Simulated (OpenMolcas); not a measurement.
# One shape, several levels: HS (SMILES [SH])

Wanted: a comparison of 3 runs (UHF/pcseg-0, UM06-2X/pcseg-0, ROMP2/pcseg-0) of HS. 

Program for the calculation: OpenMolcas 26.06.

## Step 1: Starting point

HS has 2 atoms, charge 0, and is taken as a doublet. As SMILES, `[SH]`. The S1–H2 distance was set to 1.663 Å, away from the relaxed value.

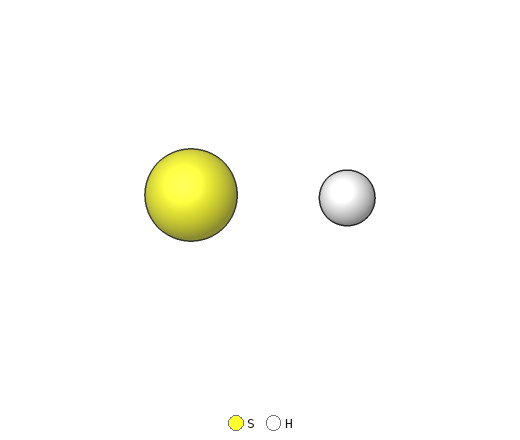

Viewed from a chosen angle; sulfur yellow, hydrogen white.

## Step 2: A single-point energy at UHF/pcseg-0 (run 1)

geom.xyz

```xyz
2

S      0.852035    -0.278512     0.438145
H     -0.568010     0.185670    -0.292090
```

mol.inp

```
* HS Hartree-Fock

&GATEWAY
 BASLIB
 $CurrDir
 COORD
 geom.xyz
 BASIS
 pcseg-0
 GROUP
 NoSym

&SEWARD

&SCF
 UHF
 SPIN
 2
 THRESHOLDS
 1e-10 1e-07 1e-07 1e-05
 PRORBITALS
 1 1
```

The basis set pcseg-0 is read from a file made from the Basis Set Exchange's data (not shown).

Command:

```
$ export MOLCAS_MEM=1860
$ pymolcas mol.inp > mol.log
```

Output:

```text
--- Start Module: gateway ---
[...]
--- Stop Module: gateway /rc=_RC_ALL_IS_WELL_ ---
--- Start Module: seward ---
[...]
      Basis functions           15
--- Stop Module: seward /rc=_RC_ALL_IS_WELL_ ---
--- Start Module: scf ---
[...]
       Convergence after  12 Iterations
[...]
::    Total SCF energy                               -397.5494481145
[...]
      Total spin, S                                     0.5216503480
[...]
      Total electronic charge=   17.000000
      Total            charge=   -0.000000
[...]
      Dipole Moment (debye):
      Origin of the operator (angstrom)=    0.8086   -0.2643    0.4158
                   X= -1.0130E+00               Y=  3.3113E-01               Z= -5.2092E-01           Total=  1.1862E+00
      Quadrupole Moment (debye*angstrom):
[...]
--- Stop Module: scf /rc=_RC_ALL_IS_WELL_ ---
[...]
```

Run time: 1.4 s. Hardware: 1 thread of Arm Neoverse V2, shared host; peak memory 0.37 GiB.

## Step 3: The energy at UM06-2X/pcseg-0 (run 2)

geom.xyz is that of step 2.

mol.input

```
&GATEWAY
BasLib
$CurrDir
Coord
geom.xyz
Basis
pcseg-0
Group
NoSym
&SEWARD
GridInput
Grid=UltraFine
End of Grid
&SCF
UHF
Spin
2
KSDFT
M062X
Thresholds
1e-10 1e-07 1e-07 1e-05
PrOrbitals
1 1
```

The basis set pcseg-0 is read from a file made from the Basis Set Exchange's data (not shown).

Command:

```
$ export MOLCAS_MEM=1860
$ pymolcas mol.input > mol.log
```

Output:

```text
--- Start Module: gateway ---
[...]
--- Stop Module: gateway /rc=_RC_ALL_IS_WELL_ ---
--- Start Module: seward ---
[...]
      Basis functions           15
--- Stop Module: seward /rc=_RC_ALL_IS_WELL_ ---
--- Start Module: scf ---
[...]
       Convergence after  34 Iterations
[...]
::    Total KS-DFT energy                            -398.2183218397
[...]
      Total spin, S                                     0.5020948956
[...]
      Total electronic charge=   17.000000
      Total            charge=   -0.000000
[...]
      Dipole Moment (debye):
      Origin of the operator (angstrom)=    0.8086   -0.2643    0.4158
                   X= -1.0208E+00               Y=  3.3367E-01               Z= -5.2492E-01           Total=  1.1954E+00
      Quadrupole Moment (debye*angstrom):
[...]
--- Stop Module: scf /rc=_RC_ALL_IS_WELL_ ---
[...]
```

Run time: 7.5 s. Hardware: 1 thread of Arm Neoverse V2, shared host; peak memory 0.37 GiB.

## Step 4: A single-point energy at ROMP2/pcseg-0 (run 3)

geom.xyz is that of step 3.

mol.input

```
&GATEWAY
BasLib=$CurrDir
Coord=geom.xyz
Basis=pcseg-0
Group=NoSym
&SEWARD
&SCF
UHF
Spin=2
Thresholds=1e-10 1e-07 1e-07 1e-05
PrOrbitals=1 1
&RASSCF
FileOrb=$Project.UnaOrb
Spin=2
Nactel=1 0 0
Inactive=8
Ras2=1
OutOrbitals=Canonical
OrbListing=Nothing
&CASPT2
IPEA=0.0
Frozen=5
```

The basis set pcseg-0 is read from a file made from the Basis Set Exchange's data (not shown).

Command:

```
$ export MOLCAS_MEM=1860
$ pymolcas mol.input > mol.log
```

Output:

```text
--- Start Module: gateway ---
[...]
--- Stop Module: gateway /rc=_RC_ALL_IS_WELL_ ---
[...]
      Basis functions           15
[...]
       Convergence after  12 Iterations
[...]
::    Total SCF energy                               -397.5494481145
[...]
      Total spin, S                                     0.5216503480
[...]
--- Start Module: rasscf ---
[...]
      Number of active orbitals                  1
[...]
      Spin quantum number                      0.5
[...]
      Active orbitals                            1
[...]
      Number of CSFs                             1
[...]
      Number of root(s) required                 1
[...]
      Convergence after  6 iterations
[...]
      printout of CI-coefficients larger than  0.05 for root  1
      energy=    -397.547889
      conf/sym  1     Coeff  Weight
             1  u   1.00000 1.00000
      Natural orbitals and occupation numbers for root  1
      sym 1:   1.000000
      ************************************************************************************************************************
      *                                                    Final results                                                     *
[...]
::    RASSCF root number  1 Total energy:   -397.54788893
[...]
      Total electronic charge=   17.000000
      Total            charge=   -0.000000
[...]
      Dipole Moment (debye):
      Origin of the operator (angstrom)=    0.8086   -0.2643    0.4158
                   X= -1.0316E+00               Y=  3.3721E-01               Z= -5.3049E-01           Total=  1.2080E+00
      Quadrupole Moment (debye*angstrom):
[...]
--- Stop Module: rasscf /rc=_RC_ALL_IS_WELL_ ---
--- Start Module: caspt2 ---
[...]
 ###    WARNING: User changed nr of frozen orbitals.                         ###
 ###############################################################################
[...]
      E2 (Variational):          -0.0469097281
      Total energy:            -397.5947986606
[...]
      Reference weight:           0.97637
[...]
::    CASPT2 Root  1     Total energy:   -397.59479866
[...]
--- Stop Module: caspt2 /rc=_RC_ALL_IS_WELL_ ---
[...]
```

Run time: 2 s. Hardware: 1 thread of Arm Neoverse V2, shared host; peak memory 0.37 GiB.

## Step 5: All runs side by side

```tsv
run	level	integration grid	frozen core orbitals	energy (Eh)	dipole moment (D)	HOMO energy (eV)	LUMO energy (eV)	wall time
1	UHF/pcseg-0	–	–	-397.549448	1.19	-10.26	0.34	1.4 s
2	UM06-2X/pcseg-0	UltraFine	–	-398.218322	1.20	-8.42	-3.34	7.5 s
3	ROMP2/pcseg-0	–	5	-397.594799	–	–	–	2 s
```

## Step 6: Outcome

| quantity | value |
| --- | --- |
| run 3: total energy | -397.59480 Eh |

All runs together took 11 s, the longest 7.5 s.
